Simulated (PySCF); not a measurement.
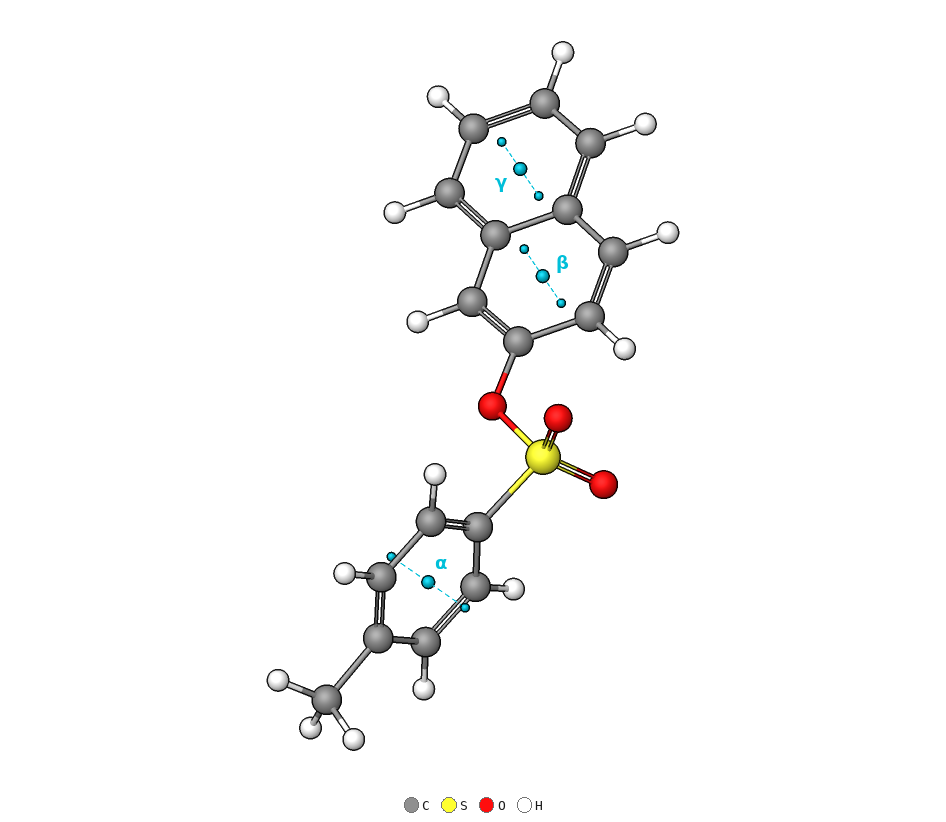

The small points mark where nucleus-independent chemical shifts (NICS) were computed: at the centre of each lettered ring and 1 Å above and below it. Computed geometry: GFN2-xTB optimisation. No frequency run is at hand to confirm it as a minimum. Level of theory: GIAO KT3/pcSseg-1 NMR shielding, non-relativistic, gas phase (PySCF 2.14.0).

Give NICS(0), NICS(1) and the out-of-plane component NICS(1)zz for each ring (means of the two sides).

```tsv
ring	members	NICS(0)	NICS(1)	NICS(1)zz
α	C6	−9.2	−10.9	−26.5
β	C6	−10.4	−11.4	−27.1
γ	C6	−8.8	−11.2	−27.8
```

Values in ppm.

Question. What do the values say about the ring currents?

Answer. Ring α: diatropic, as in an aromatic ring. Ring β: diatropic, as in an aromatic ring. Ring γ: diatropic, as in an aromatic ring. NICS is one index among several.

Run time: the KT3/pcSseg-1 NMR shielding run behind this (35 atoms in its input) took 19 s of wall time on 2 threads of Arm Neoverse V1, with a peak memory of 1 GiB. The host was shared with other jobs, which can slow a run.
